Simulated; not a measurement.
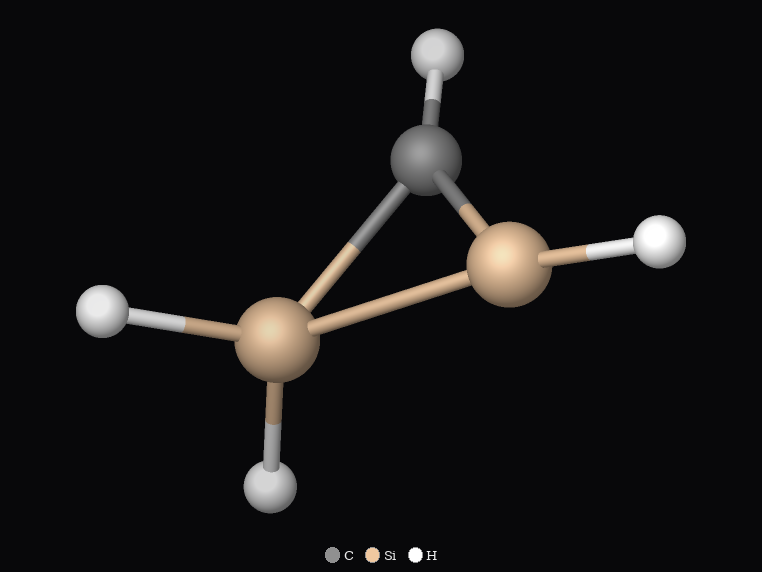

Source: calculation with the program.

Ball-and-stick drawing of a structure.

**What is the molecular formula?**

CH₄Si₂, 7 atoms: 1 carbon, 4 hydrogen and 2 silicon.

**How many sets of symmetry-equivalent atoms are there?**

6: 1 C, 1 Si, 1 Si, 1 H, 2 H, 1 H.

**Count the bonded pairs by element.**

3 Si–H, 2 C–Si, 1 Si–Si, 1 C–H. Sticks follow a distance rule.

**Which point group does it belong to?**

Cs.

Run time: the PBE0-D4/def2-TZVP run behind this (7 atoms in its input) took 12 s of wall time on 2 threads of Arm Neoverse V2. The host was shared, and the program was a development build.
